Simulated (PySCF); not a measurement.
**NMR shielding calculation, with input and output: BSiNH₇ (charge −1)**

BSiNH₇, charge −1, SMILES [BH3-]N[SiH3], computed with GIAO PBE0/pcSseg-1 NMR shielding, non-relativistic, gas phase (PySCF 2.14.0).

The geometry comes from this level: GFN2-xTB. Figures and captions count atoms from 1; the log counts them from 0 in places.

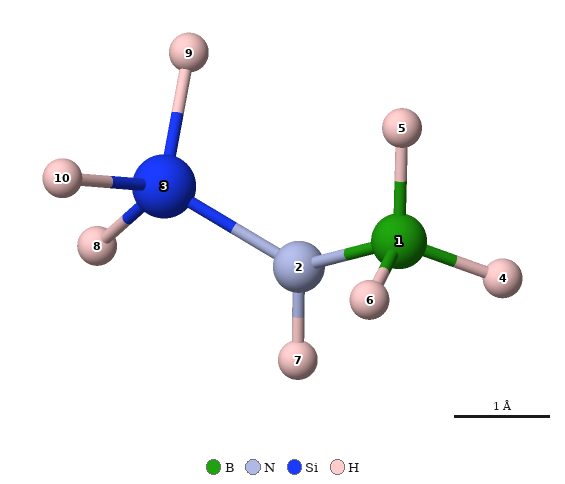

The input geometry (ball-and-stick view, seen at a tilt; atoms are numbered from 1 in the order of the input). Bond lengths as drawn: B–H 1.21 to 1.23 Å, B–N 1.57 Å, H–N 1.01 Å, H–Si 1.48 to 1.50 Å and N–Si 1.67 Å.

Summary:

```tsv
quantity	value
outcome	converged
total energy	−373.096864 hartree
HOMO	−0.92 eV
LUMO	5.34 eV
isotropic shielding, B	127.9 ppm
isotropic shielding, N	262.1 ppm
isotropic shielding, Si	427.0 ppm
isotropic shielding, H	26.9 to 33.4 ppm
hardware	1 CPU thread, shared host
wall time	4.7 s
peak memory	0.42 GiB
```

Input file:
```
{"job": {"kind": "nmr", "xc": "PBE0", "basis": "pcSseg-1"}, "charge": -1, "multiplicity": 1}
B      1.428437     0.419355     0.166085
N      0.227049    -0.402664    -0.410846
Si    -1.396843    -0.175773    -0.073425
H      2.346086     0.375711    -0.641220
H      1.072445     1.565763     0.349218
H      1.797486    -0.077080     1.227663
H      0.515868    -1.349665    -0.608234
H     -2.176960    -1.206877    -0.821078
H     -1.874040     1.145596    -0.531898
H     -1.930644    -0.289712     1.321205
```

The first line tells a small driver script what to run in PySCF; the rest is the geometry in Å.

Launched with:
```bash
OMP_NUM_THREADS=1 python <driver script> task.json out
```

Log:
```
coarse grid: 8112 points
cycle   1  E = -372.9815657102  dE = -7.141e-02  |g| = 5.710e-01  |ddm| = 2.592e+00
cycle   2  E = -372.8546014886  dE =  1.270e-01  |g| = 9.326e-01  |ddm| = 2.340e+00
cycle   3  E = -373.0799591648  dE = -2.254e-01  |g| = 1.052e-01  |ddm| = 1.586e+00
cycle   4  E = -373.0826375955  dE = -2.678e-03  |g| = 2.740e-02  |ddm| = 1.114e-01
cycle   5  E = -373.0828403504  dE = -2.028e-04  |g| = 4.236e-03  |ddm| = 2.954e-02
cycle   6  E = -373.0828454514  dE = -5.101e-06  |g| = 1.200e-03  |ddm| = 6.992e-03
final grid: 71736 points
cycle   7  E = -373.0968571429  dE = -1.522e-05  |g| = 5.128e-03  |ddm| = 1.408e-02
cycle   8  E = -373.0968493050  dE =  7.838e-06  |g| = 7.833e-03  |ddm| = 1.422e-02
cycle   9  E = -373.0968636636  dE = -1.436e-05  |g| = 6.684e-04  |ddm| = 8.720e-03
cycle  10  E = -373.0968637737  dE = -1.101e-07  |g| = 1.030e-04  |ddm| = 6.557e-04
cycle  11  E = -373.0968637767  dE = -3.023e-09  |g| = 1.725e-05  |ddm| = 1.348e-04
cycle  12  E = -373.0968637768  dE = -8.970e-11  |g| = 3.282e-06  |ddm| = 3.187e-05
```

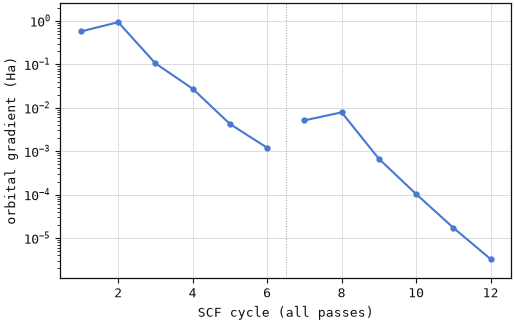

Convergence of the self-consistent field: orbital gradient against the SCF cycle. The dotted line marks the change from a coarse to the final integration grid. The first 6 cycles use a coarse grid, the final grid takes over at cycle 7, and the field converges after 12 cycles in all.

```
converged SCF energy = -373.0968637768

GIAO shielding tensors (ppm)
atom      isotropic    diamagn.    paramagn.     s11        s22        s33       span
  0 B      127.939     184.450     -56.511    110.429    119.365    154.024     43.595
  1 N      262.136     316.566     -54.430    229.293    252.100    305.015     75.722
  2 Si     426.996     878.541    -451.545    359.418    392.193    529.378    169.960
  3 H       29.529      29.795      -0.265     26.280     28.076     34.231      7.951
  4 H       29.833      30.044      -0.211     27.600     27.916     33.983      6.384
  5 H       29.485      29.725      -0.240     26.195     27.930     34.330      8.136
  6 H       33.351      32.009       1.342     23.767     32.717     43.568     19.800
  7 H       27.085      29.609      -2.523     23.997     25.153     32.106      8.110
  8 H       27.218      29.686      -2.468     23.611     26.033     32.010      8.399
  9 H       26.861      29.176      -2.314     23.280     24.742     32.562      9.282
```

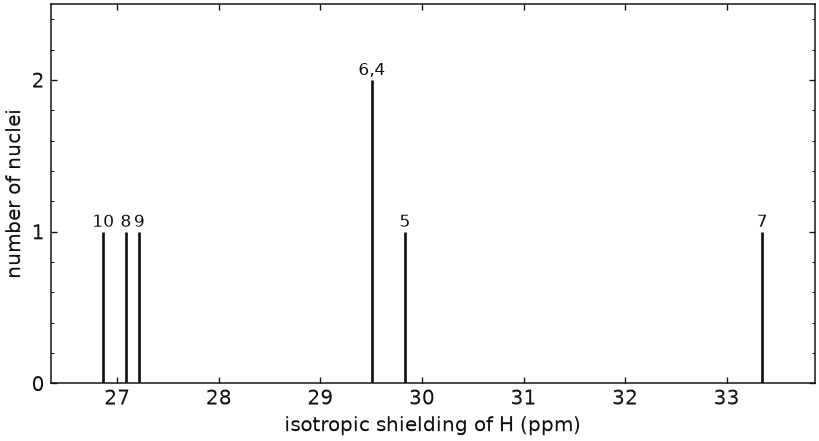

Isotropic shieldings of the hydrogen nuclei in this fixed geometry, labelled by atom number; shielding grows to the right, so chemical shift grows to the left. The least shielded is H10 (26.9 ppm), the most shielded H7 (33.4 ppm).

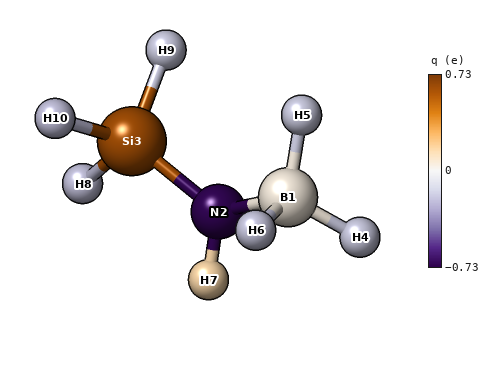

Mulliken charges, as the colour of each atom (ball-and-stick view, seen at a tilt; atoms are numbered from 1 in the order of the input; Mulliken charges depend strongly on the basis). By element: B +0.05, N −0.70, Si +0.62 and H −0.21 to +0.16 e.

Hardware used: one thread of Arm Neoverse V2. The machine was shared with other jobs.
